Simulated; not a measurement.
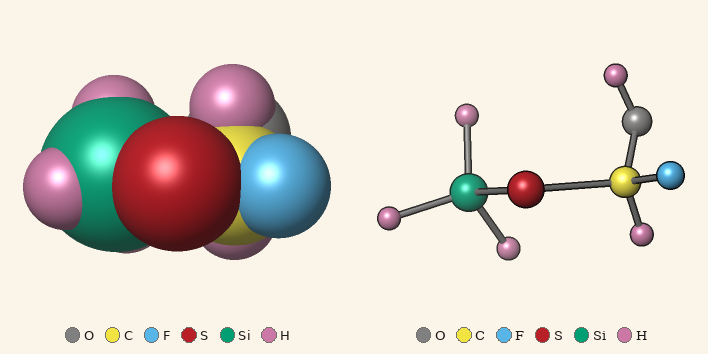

Two views of one molecule.

Description:

The molecule is CH5FOSSi. Its SMILES string is `O[C@@H](F)S[SiH3]`. It has no ring. Among its groups: alcohol, C–F bond, Si–H bond. This geometry has C1 symmetry. Coordination: 1 O bent; 1 C tetrahedral; 1 S bent; 1 Si tetrahedral.

More results for the same structure follow; atom numbers are the same in all pictures, views and colours differ. Computed geometry: PBE0-D4/def2-TZVP optimisation.

Shape

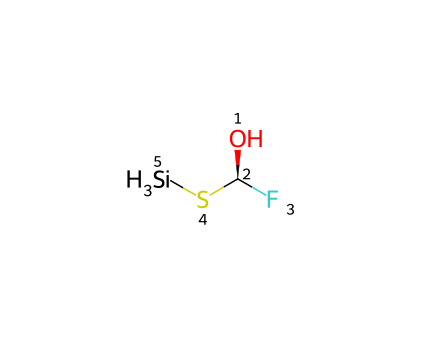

A structural formula, with wedges where it has stereocentres; small numbers name the atoms. The configuration is that of a computed structure (PBE0-D4/def2-TZVP).

Question: Assign CIP descriptors.

Answer: C2: S.

Vibrations

Harmonic vibrations computed with RKS PBE0-D4/def2-TZVP at a stationary point of the same level.

Question: List the wavenumbers.

Answer: 24 modes: 57, 119, 158, 330, 355, 473, 524, 575, 620, 633, 751, 909, 932, 952, 1045, 1152, 1248, 1337, 1421, 2228, 2238, 2252, 3121, 3802 cm⁻¹.

Electronic properties

Method: RKS HSE06 (plane-wave form)-D4/def2-TZVPP.

Question: Give the dispersion correction at this level.

Answer: −17.5 kJ/mol.

Question: Estimate the HOMO–LUMO gap.

Answer: 6.66 eV.

Question: Give the HOMO energy (Kohn–Sham orbital) at this level.

Answer: −7.19 eV.

Dipole moment

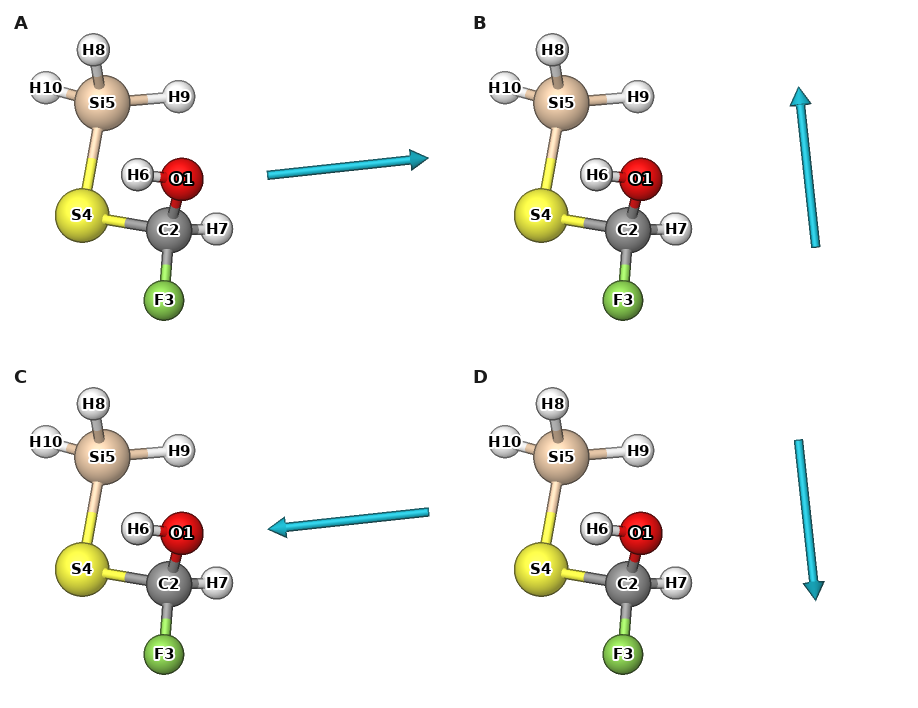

The same molecule four times, each with an arrow. Level of theory: RKS PBE0-D4/def2-TZVP.

Question: Which arrow points along the dipole moment, from the negative to the positive end?

Answer: B. The dipole moment is 1.59 D; it points from the side of F3 to the side of H8 (the outermost atoms at the two ends).

Time and hardware: 3 timed runs behind this (inputs of 10 atoms) took 4.7 s to 2.7 min of wall time each, on 4 threads of Arm Neoverse V1. Among them: PBE0-D4/def2-TZVP relaxation, 50 s; PBE0-D4/def2-TZVP vibrational analysis, 2.7 min. Each time covers all that its run computed. The hosts were shared, and the program was a development build.
